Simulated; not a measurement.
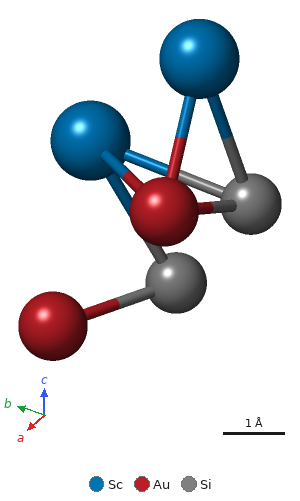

Starting frame of a dynamics run of a slab of composition ScSiAu (6 atoms in the cell). The picture is a ball-and-stick view of the simulation cell, with the vacuum cut short, seen from a free direction. Bonds to atoms that aren't drawn are left out.

All numbers below come from DFT, PAW plane waves, PBE.

The input:
```yaml
crystal:
  lattice:
    - [6.717584, 0.0, 0.0]
    - [-0.084029, 4.115314, 0.0]
    - [0.0, 0.0, 12.655624]
  atoms:
    - { symbol: Sc, position: [0.510636, 0.643415, 0.246212] }
    - { symbol: Au, position: [0.222839, 0.573661, 0.059495] }
    - { symbol: Au, position: [0.788225, 0.554544, 0.049495] }
    - { symbol: Sc, position: [0.027883, 0.594571, 0.237135] }
    - { symbol: Si, position: [0.294773, 0.096453, 0.14374] }
    - { symbol: Si, position: [0.717903, 0.042661, 0.150791] }
kpoints:
  mp_grid: { grid: [2, 4, 2] }
magnetization:
  spin_polarized: false
scf:
  occupations: { method: cold, width: 0.15 }
hamiltonian:
  pseudopotentials: { kind: paw }
  xc: pbe
basis:
  ecutwfc: 420
md:
  timestep: 1.0
  n_steps: 40
  ensemble: nvt_langevin
  temperature: 300.0
  initial_velocities: maxwell_boltzmann
  seed: 962933
```

Run as
```bash
dft run input.yaml --threads 2 --pin off --max-ram 2560MiB --backend cpu --events-out ev --progress --plain --runs-dir out
```

Question: Predict how the run goes.

Answer: The mean temperature in the second half is 639 K (standard deviation 37 K). That is above the set 300 K, because the structure releases potential energy faster than the thermostat removes it. The potential energy is still drifting at the end, so the run hasn't reached equilibrium. The potential energy in the second half lies on average 80.3 meV per atom below the first frame. Root-mean-square distances from the starting positions over the second half, with the common drift of all atoms taken out: Si 0.27 Å, Sc 0.15 Å, Au 0.05 Å. The run lasts only 40 fs, too short to tell vibration from diffusion.

Along the run (each row but the first and the last is the mean over the interval that it begins):

| time (fs) | potential energy (meV/atom) | T (K) |
| --- | --- | --- |
| 0.0 | 0.0 | 250 |
| 5.0 | -24.0 | 474 |
| 10.0 | -42.6 | 532 |
| 15.0 | -57.8 | 585 |
| 20.0 | -69.1 | 682 |
| 25.0 | -76.7 | 642 |
| 30.0 | -82.7 | 640 |
| 35.0 | -89.8 | 602 |
| 40.0 | -95.4 | 586 |

The paths of the atoms, magnified 2 times:

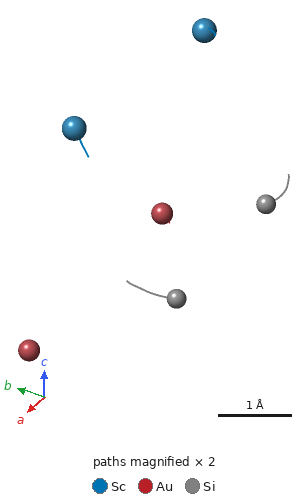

Limits of the set-up: the k-point mesh is coarse for a cell with partly filled bands.

Cost: 5.3 min on 2 threads of Arm Neoverse N1, with other jobs on the host, peak memory 0.67 GiB.
